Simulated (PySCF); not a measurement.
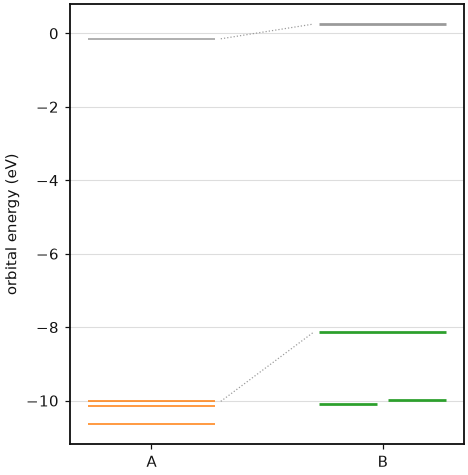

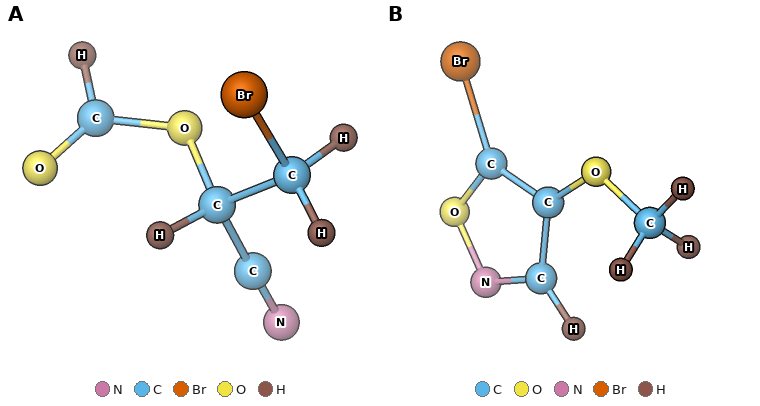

Related molecules: A is C₄H₄BrNO₂, SMILES N#C[C@@H](CBr)OC=O; B is C₄H₄BrNO₂, SMILES COc1cnoc1Br. Frontier orbital energies, CAM-B3LYP/def2-SVPD with PySCF 2.14.0, at a GFN2-xTB geometry (no frequency check); drawn are at most three filled levels and, in grey, the LUMO with any level within 0.03 eV of it; dotted lines join the HOMOs and the LUMOs.

Q: What does the change do to the frontier levels?

A: From A to B the HOMO rises by 1.88 eV and the LUMO rises by 0.40 eV, so the separation goes from 9.87 to 8.39 eV.

Caveats, for all or some of the runs: empty levels above zero depend strongly on the basis; one conformer of a flexible molecule; spin-orbit coupling is left out, and with Br it can shift these levels and split any degenerate set; the tight-binding geometry is rougher than a DFT one and adds to the error.

Cost: of two timed runs behind this (TDDFT CAM-B3LYP/def2-SVPD; inputs of 12 atoms), the shorter took 64 s of wall time and the longer 2.2 min, on one thread of Intel Xeon Platinum 8375C or Intel Xeon at 2.7 GHz. The hosts were shared, so the times are rough.
